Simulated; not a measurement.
## Ga₂SbP: geometry relaxation (part 1 of 2)

Ga₂SbP (P3m1, 4 atoms in the cell), computed with DFT PBEsol, scalar-relativistic, plane waves, PAW, no spin polarisation.

Figures and captions count atoms from 1; the log counts them from 0 in places.

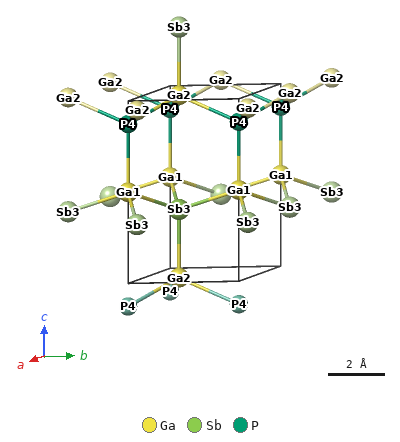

*The starting structure (ball-and-stick view of the cell of the calculation, seen slightly off an axis; neighbours outside the cell are drawn fainter; atoms are numbered from 1 in the order of the input). An atom can appear more than once, as a periodic image.*

Near neighbours in the periodic cell (some may lie outside the picture): Ga has 1 P at 2.49 Å and 3 Sb at 2.48 Å; Ga has 3 P at 2.48 Å and 1 Sb at 2.49 Å; Sb has 4 Ga at 2.48 to 2.49 Å; P has 4 Ga at 2.48 to 2.49 Å.

## Input
```yaml
crystal:
  lattice:
    - [4.0424290957, 0.0, 0.0]
    - [-2.0212145479, 3.5008462899, 0.0]
    - [0.0, 0.0, 6.6637961543]
  atoms:
    - { symbol: Ga, position: [0.0, 0.0, 0.50005449] }
    - { symbol: Ga, position: [0.6666666667, 0.3333333333, 5.449e-05] }
    - { symbol: Sb, position: [0.6666666667, 0.3333333333, 0.37394551] }
    - { symbol: P, position: [0.0, 0.0, 0.87394551] }
basis:
  ecutwfc: 420
kpoints:
  mp_grid: { grid: [6, 6, 4] }
hamiltonian:
  xc: pbesol
scf:
  occupations: { method: gaussian, width: 0.1 }
output:
  forces: true
  stress: true
  eigenvalues: true
relax:
  adjacent_minimum: "off"
  f_tol: 0.05
  max_steps: 80
  cell: { stress_tol: 0.5 }
```

Hardware: 4 threads of Arm Neoverse V1, 24 GiB of memory available, shared host.

Launched with:
```bash
dft run input.yaml --threads 4 --pin off --max-ram 12288MiB --backend cpu --events-out ev --progress --plain --runs-dir out
```

## Output
```
Engine: dft, aarch64-unknown-linux-gnu
Pseudopotentials: kind: paw
Pseudopotential: Ga, paw, valence charge 13, recommended cutoff 420 eV (normal), Ga.paw
Pseudopotential: Sb, paw, valence charge 15, recommended cutoff 420 eV (normal), Sb.paw
Pseudopotential: P, paw, valence charge 5, recommended cutoff 420 eV (normal), P.paw
Functional definition: PBEsol
  exchange = pbesol_x
  correlation = pbesol_c
Crystal: 4 atoms, lattice volume = 94.306 Å³
Basis set: ecut = 420 eV, 1811 PW (Γ), exchange–correlation on 60×60×90 points (8 copies of the dense FFT grid, shifted against one another)
Bands: 28, of which v1, the nominal top of the filled ones, is band 23 counted from 1 (22 counted from 0)
Symmetry: 6 space group operations
Space group: P3m1 (ITA 156), of the structure as read, at distance tolerance 4.6e-5 Å
k-points: 24 of 144 (time reversal used)
Non-local potential: Ga, projectors of the file, l = 0: 2, l = 1: 2, l = 2: 3, l = 3: 1
Non-local potential: Sb, projectors of the file, l = 0: 2, l = 1: 2, l = 2: 2, l = 3: 2
Non-local potential: P, projectors of the file, l = 0: 2, l = 1: 2, l = 2: 2
PAW form: soft (Blöchl's): semilocal exchange-correlation on the pseudo side does not see the compensation charge
PAW frozen core: Ga, regenerated for the run's functional, and the local potential with it (the file was generated under x = pbe(κ = 0.804, μ = 0.2195149727645171), c = pbe(β = 0.06672455060314922))
PAW frozen core: Sb, regenerated for the run's functional, and the local potential with it (the file was generated under x = pbe(κ = 0.804, μ = 0.2195149727645171), c = pbe(β = 0.06672455060314922))
PAW frozen core: P, regenerated for the run's functional, and the local potential with it (the file was generated under x = pbe(κ = 0.804, μ = 0.2195149727645171), c = pbe(β = 0.06672455060314922))
PAW one-centre angular grid: Ga, 590 points (default); XC on 64 Gauss nodes
PAW one-centre angular grid: Sb, 590 points (default); XC on 64 Gauss nodes
PAW one-centre angular grid: P, 110 points (default); XC on 64 Gauss nodes
Initial density: superposition of atomic densities (neutral atoms: chi_scale 0, normalization atom), corrected by the library's trained network
Initial wavefunctions: pseudopotential atomic-orbital guess
Functional: x = pbesol(κ = 0.804, μ = 0.12345679012345678), c = pbesol(β = 0.046)
SCF iter   1: F=—  HF=-14634.918351 eV  |F-HF|=—  |Δ(HF+E_count)|=         —  Δρ=3.80e-3  dr2=2.81e-2  ethr=1.77e-3  ⟨swp⟩=6.6  Hψ=3183  notcnv=0
preconditioner: auto → Resta (q_TF=auto, 2.421 Å⁻¹)  ε∞=3.7  [insulator: Δε(μ)=0.193 eV  Ē_g=13.900 eV  σ=0.100 eV  W_gap=0.82  n_scr=22 (ndim 8)  ℏωp=22.9 eV  f_vac=0.046  D(μ)=0.09/eV (n_scr^D=0)  ε∞_Penn≈3.7]
SCF iter   2: F=—  HF=-14634.907870 eV  |F-HF|=—  |Δ(HF+E_count)|=   1.05e-2  Δρ=1.67e-3  dr2=4.31e-3  ethr=6.10e-5  ⟨swp⟩=2.5  Hψ=1202  notcnv=0
SCF iter   3: F=—  HF=-14634.906996 eV  |F-HF|=—  |Δ(HF+E_count)|=   8.75e-4  Δρ=4.30e-4  dr2=2.74e-4  ethr=9.37e-6  ⟨swp⟩=2.0  Hψ=1201  notcnv=0
SCF iter   4: F=—  HF=-14634.907026 eV  |F-HF|=—  |Δ(HF+E_count)|=   3.08e-5  Δρ=1.84e-4  dr2=5.58e-5  ethr=5.95e-7  ⟨swp⟩=2.9  Hψ=1218  notcnv=0
SCF iter   5: F=—  HF=-14634.907052 eV  |F-HF|=—  |Δ(HF+E_count)|=   2.56e-5  Δρ=6.13e-5  dr2=4.00e-6  ethr=1.21e-7  ⟨swp⟩=2.5  Hψ=1011  notcnv=0
SCF iter   6: F=—  HF=-14634.907055 eV  |F-HF|=—  |Δ(HF+E_count)|=   2.88e-6  Δρ=3.63e-5  dr2=1.19e-6  ethr=8.69e-9  ⟨swp⟩=2.0  Hψ=1088  notcnv=0
SCF iter   7: F=-14634.907055 eV  HF=-14634.907055 eV  |F-HF|=1.55e-7  |Δ(HF+E_count)|=   3.57e-7  Δρ=8.28e-6  dr2=9.13e-8  ethr=2.17e-10  ⟨swp⟩=9.5  Hψ=3607  notcnv=0
SCF 1 converged in 7 iterations: F = -14634.907055 eV  dr2 = 9.13e-8
  greatest PAW one-centre occupation: 0.996 electrons in one spin orbital (limit 2), on the Sb atom at site 2 (counted from 0), in its partial waves of l = 2
relax step   1: F+E_penalty+E_count = -14634.90705472 eV  Δ(F+E_penalty+E_count) = +0.000e0 eV  max|allowed force component| = 1.812e0 eV/Å  Δτ_max = 0.0000 Å  P = +2.897 GPa  Ω = 94.306 Å³  (7 SCF iters, dr2 threshold 1.00e-7 eV, accepted)
Crystal: 4 atoms, lattice volume = 98.215 Å³
Basis set: ecut = 420 eV, 1919 PW (Γ), exchange–correlation on 60×60×90 points (8 copies of the dense FFT grid, shifted against one another)
Initial density: handed on by an earlier stage of this run
Initial wavefunctions: those handed on with the density
iter 1 solved again at ethr=3.30e-4 eV; its pass at ethr=3.10e-3 eV (dr2=1.52e-1 eV) is discarded
SCF iter   1: F=—  HF=-14635.218077 eV  |F-HF|=—  |Δ(HF+E_count)|=         —  Δρ=1.45e-2  dr2=1.54e-1  ethr=3.30e-4  ⟨swp⟩=1.8  Hψ=3849  notcnv=0
preconditioner: auto → Resta (q_TF=auto, 2.404 Å⁻¹)  ε∞=3.7  [insulator: Δε(μ)=0.103 eV  Ē_g=13.801 eV  σ=0.100 eV  W_gap=0.53  n_scr=22 (ndim 8)  ℏωp=22.5 eV  f_vac=0.051  D(μ)=0.42/eV (n_scr^D=0)  ε∞_Penn≈3.7]
SCF iter   2: F=—  HF=-14635.189118 eV  |F-HF|=—  |Δ(HF+E_count)|=   2.90e-2  Δρ=6.99e-3  dr2=2.60e-2  ethr=3.30e-4  ⟨swp⟩=2.2  Hψ=904  notcnv=0
SCF iter   3: F=—  HF=-14635.186287 eV  |F-HF|=—  |Δ(HF+E_count)|=   2.83e-3  Δρ=1.92e-3  dr2=3.36e-3  ethr=5.66e-5  ⟨swp⟩=2.0  Hψ=1042  notcnv=0
SCF iter   4: F=—  HF=-14635.185645 eV  |F-HF|=—  |Δ(HF+E_count)|=   6.42e-4  Δρ=7.49e-4  dr2=7.07e-4  ethr=7.31e-6  ⟨swp⟩=2.0  Hψ=1020  notcnv=0
SCF iter   5: F=—  HF=-14635.185526 eV  |F-HF|=—  |Δ(HF+E_count)|=   1.20e-4  Δρ=2.71e-4  dr2=7.40e-5  ethr=1.54e-6  ⟨swp⟩=2.0  Hψ=1005  notcnv=0
SCF iter   6: F=—  HF=-14635.185559 eV  |F-HF|=—  |Δ(HF+E_count)|=   3.35e-5  Δρ=6.56e-5  dr2=5.49e-6  ethr=1.61e-7  ⟨swp⟩=2.0  Hψ=1118  notcnv=0
SCF iter   7: F=—  HF=-14635.185565 eV  |F-HF|=—  |Δ(HF+E_count)|=   5.66e-6  Δρ=5.21e-5  dr2=1.96e-6  ethr=1.19e-8  ⟨swp⟩=2.0  Hψ=1106  notcnv=0
SCF iter   8: F=-14635.185564 eV  HF=-14635.185564 eV  |F-HF|=3.66e-8  |Δ(HF+E_count)|=   1.34e-6  Δρ=8.59e-6  dr2=8.92e-8  ethr=8.70e-10  ⟨swp⟩=6.2  Hψ=3508  notcnv=0
SCF 2 converged in 8 iterations: F = -14635.185564 eV  dr2 = 8.92e-8
relax step   2: F+E_penalty+E_count = -14635.18556377 eV  Δ(F+E_penalty+E_count) = -2.785e-1 eV  max|allowed force component| = 2.920e-1 eV/Å  Δτ_max = 0.1919 Å  P = -1.036 GPa  Ω = 98.215 Å³  energy of the carried Pulay correction = -8.438e-4 eV  (8 SCF iters, dr2 threshold 4.00e-7 eV, accepted)
Crystal: 4 atoms, lattice volume = 97.010 Å³
Basis set: ecut = 420 eV, 1883 PW (Γ), exchange–correlation on 60×60×90 points (8 copies of the dense FFT grid, shifted against one another)
iter 1 solved again at ethr=4.81e-6 eV; its pass at ethr=3.10e-3 eV (dr2=2.21e-3 eV) is discarded
SCF iter   1: F=—  HF=-14635.200699 eV  |F-HF|=—  |Δ(HF+E_count)|=         —  Δρ=2.01e-3  dr2=2.24e-3  ethr=4.81e-6  ⟨swp⟩=2.0  Hψ=3845  notcnv=0
preconditioner: auto → Resta (q_TF=auto, 2.409 Å⁻¹)  ε∞=3.7  [insulator: Δε(μ)=0.161 eV  Ē_g=13.756 eV  σ=0.100 eV  W_gap=0.56  n_scr=22 (ndim 8)  ℏωp=22.6 eV  f_vac=0.041  D(μ)=0.42/eV (n_scr^D=0)  ε∞_Penn≈3.7]
SCF iter   2: F=—  HF=-14635.200267 eV  |F-HF|=—  |Δ(HF+E_count)|=   4.32e-4  Δρ=1.05e-3  dr2=6.08e-4  ethr=4.81e-6  ⟨swp⟩=1.5  Hψ=706  notcnv=0
preconditioner: auto → Kerker (q_TF=auto, 2.409 Å⁻¹)  [metal: Δε(μ)=0.147 eV  Ē_g=13.757 eV  σ=0.100 eV  W_gap=0.49  n_scr=22 (ndim 8)  ℏωp=22.6 eV  f_vac=0.041  D(μ)=0.43/eV (n_scr^D=0)]
SCF iter   3: F=—  HF=-14635.200161 eV  |F-HF|=—  |Δ(HF+E_count)|=   1.06e-4  Δρ=1.80e-4  dr2=5.12e-5  ethr=1.32e-6  ⟨swp⟩=3.0  Hψ=1207  notcnv=0
SCF iter   4: F=—  HF=-14635.200159 eV  |F-HF|=—  |Δ(HF+E_count)|=   2.39e-6  Δρ=1.24e-4  dr2=2.44e-5  ethr=1.11e-7  ⟨swp⟩=2.0  Hψ=1065  notcnv=0
SCF iter   5: F=—  HF=-14635.200150 eV  |F-HF|=—  |Δ(HF+E_count)|=   8.68e-6  Δρ=3.99e-5  dr2=3.87e-6  ethr=5.30e-8  ⟨swp⟩=2.0  Hψ=994  notcnv=0
SCF iter   6: F=—  HF=-14635.200151 eV  |F-HF|=—  |Δ(HF+E_count)|=   9.34e-7  Δρ=1.65e-5  dr2=5.77e-7  ethr=8.41e-9  ⟨swp⟩=3.0  Hψ=1240  notcnv=0
SCF iter   7: F=-14635.200151 eV  HF=-14635.200151 eV  |F-HF|=5.17e-8  |Δ(HF+E_count)|=   1.71e-7  Δρ=6.99e-6  dr2=1.11e-7  ethr=8.70e-10  ⟨swp⟩=7.0  Hψ=2970  notcnv=0
SCF 3 converged in 7 iterations: F = -14635.200151 eV  dr2 = 1.11e-7
relax step   3: F+E_penalty+E_count = -14635.20015123 eV  Δ(F+E_penalty+E_count) = -1.459e-2 eV  max|allowed force component| = 8.565e-2 eV/Å  Δτ_max = 0.0293 Å  P = -0.234 GPa  Ω = 97.010 Å³  energy of the carried Pulay correction = -5.873e-4 eV  (7 SCF iters, dr2 threshold 4.00e-7 eV, accepted)
Crystal: 4 atoms, lattice volume = 96.665 Å³
iter 1 solved again at ethr=3.44e-7 eV; its pass at ethr=3.10e-3 eV (dr2=1.58e-4 eV) is discarded
SCF iter   1: F=—  HF=-14635.201190 eV  |F-HF|=—  |Δ(HF+E_count)|=         —  Δρ=5.53e-4  dr2=1.62e-4  ethr=3.44e-7  ⟨swp⟩=3.0  Hψ=3667  notcnv=0
preconditioner: auto → Kerker (q_TF=auto, 2.411 Å⁻¹)  [metal: Δε(μ)=0.082 eV  Ē_g=13.772 eV  σ=0.100 eV  W_gap=0.44  n_scr=22 (ndim 8)  ℏωp=22.7 eV  f_vac=0.042  D(μ)=0.43/eV (n_scr^D=0)]
SCF iter   2: F=—  HF=-14635.201169 eV  |F-HF|=—  |Δ(HF+E_count)|=   2.07e-5  Δρ=3.02e-4  dr2=6.65e-5  ethr=3.44e-7  ⟨swp⟩=1.0  Hψ=672  notcnv=0
SCF iter   3: F=—  HF=-14635.201161 eV  |F-HF|=—  |Δ(HF+E_count)|=   8.35e-6  Δρ=5.63e-5  dr2=7.97e-6  ethr=1.45e-7  ⟨swp⟩=2.0  Hψ=1093  notcnv=0
SCF iter   4: F=—  HF=-14635.201161 eV  |F-HF|=—  |Δ(HF+E_count)|=   4.44e-8  Δρ=4.16e-5  dr2=2.85e-6  ethr=1.73e-8  ⟨swp⟩=2.0  Hψ=1096  notcnv=0
SCF iter   5: F=—  HF=-14635.201160 eV  |F-HF|=—  |Δ(HF+E_count)|=   9.74e-7  Δρ=1.41e-5  dr2=6.48e-7  ethr=6.19e-9  ⟨swp⟩=2.0  Hψ=1099  notcnv=0
SCF iter   6: F=-14635.201160 eV  HF=-14635.201160 eV  |F-HF|=2.08e-8  |Δ(HF+E_count)|=   6.56e-8  Δρ=4.83e-6  dr2=5.59e-8  ethr=8.70e-10  ⟨swp⟩=7.0  Hψ=2880  notcnv=0
SCF 4 converged in 6 iterations: F = -14635.201160 eV  dr2 = 5.59e-8
relax step   4: F+E_penalty+E_count = -14635.20116004 eV  Δ(F+E_penalty+E_count) = -1.009e-3 eV  max|allowed force component| = 2.208e-2 eV/Å  Δτ_max = 0.0072 Å  P = +0.020 GPa  Ω = 96.665 Å³  energy of the carried Pulay correction = -5.133e-4 eV  (6 SCF iters, dr2 threshold 4.00e-7 eV, accepted)
Initial wavefunctions: pseudopotential atomic-orbital guess (no wavefunctions were taken with the density)
iter 1 solved again at ethr=6.31e-7 eV; its pass at ethr=3.10e-3 eV (dr2=2.90e-4 eV) is discarded
SCF iter   1: F=—  HF=-14635.200809 eV  |F-HF|=—  |Δ(HF+E_count)|=         —  Δρ=3.37e-4  dr2=2.54e-6  ethr=6.31e-7  ⟨swp⟩=3.1  Hψ=4961  notcnv=0
preconditioner: auto → Kerker (q_TF=auto, 2.411 Å⁻¹)  [metal: Δε(μ)=0.084 eV  Ē_g=13.773 eV  σ=0.100 eV  W_gap=0.45  n_scr=22 (ndim 8)  ℏωp=22.7 eV  f_vac=0.042  D(μ)=0.42/eV (n_scr^D=0)]
SCF iter   2: F=—  HF=-14635.201459 eV  |F-HF|=—  |Δ(HF+E_count)|=   6.50e-4  Δρ=1.71e-4  dr2=7.83e-7  ethr=5.51e-9  ⟨swp⟩=2.0  Hψ=1087  notcnv=0
SCF iter   3: F=—  HF=-14635.201675 eV  |F-HF|=—  |Δ(HF+E_count)|=   2.16e-4  Δρ=2.17e-5  dr2=3.92e-8  ethr=1.70e-9  ⟨swp⟩=2.0  Hψ=1089  notcnv=0
SCF iter   4: F=—  HF=-14635.201678 eV  |F-HF|=—  |Δ(HF+E_count)|=   3.24e-6  Δρ=2.57e-6  dr2=1.45e-8  ethr=8.53e-11  ⟨swp⟩=2.1  Hψ=1112  notcnv=0
SCF iter   5: F=—  HF=-14635.201678 eV  |F-HF|=—  |Δ(HF+E_count)|=   1.02e-8  Δρ=1.08e-6  dr2=5.82e-9  ethr=3.15e-11  ⟨swp⟩=2.1  Hψ=1107  notcnv=0
SCF iter   6: F=-14635.201678 eV  HF=-14635.201678 eV  |F-HF|=3.44e-10  |Δ(HF+E_count)|=  8.51e-10  Δρ=5.58e-7  dr2=8.92e-10  ethr=8.70e-12  ⟨swp⟩=6.3  Hψ=2822  notcnv=0
SCF 5 converged in 6 iterations: F = -14635.201678 eV  dr2 = 8.92e-10
relax step   5: F+E_penalty+E_count = -14635.20167828 eV  Δ(F+E_penalty+E_count) = -5.182e-4 eV  max|allowed force component| = 2.218e-2 eV/Å  Δτ_max = 0.0000 Å  P = +0.021 GPa  Ω = 96.665 Å³  stress off target by 4.04e-2 GPa  SCF on the basis re-selected at this cell (its energy is not comparable with the rows above)  (6 SCF iters)
```
